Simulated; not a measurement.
# Structure: 1T-HfS₂ 5 layers

1T-HfS₂ 5 layers; a = 3.608 Å in the plane. Cell and atoms were relaxed with PBE with D3(BJ) dispersion.

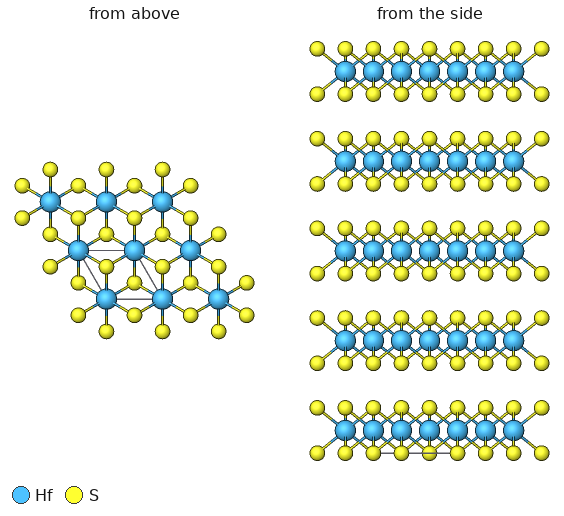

Five layers lie on one another. The gap between them, from the highest nuclei of one to the lowest of the next, measures 2.86 or 2.87 Å, and no bonds cross it. The closest atoms on its two sides are 3.54 Å apart. Around each Hf lie six S, at the corners of a regular octahedron, 2.54 Å away. Seen from above, the upper and lower neighbours of Hf show at different places, turned by about 60°, which tells the octahedron from a prism.

Run time: 11 min on 4 threads of Arm Neoverse V1, shared host (cell relaxation, PBE-D3(BJ), HfS2, 15 atoms, k-mesh 12×12×1, cutoff 420 eV).
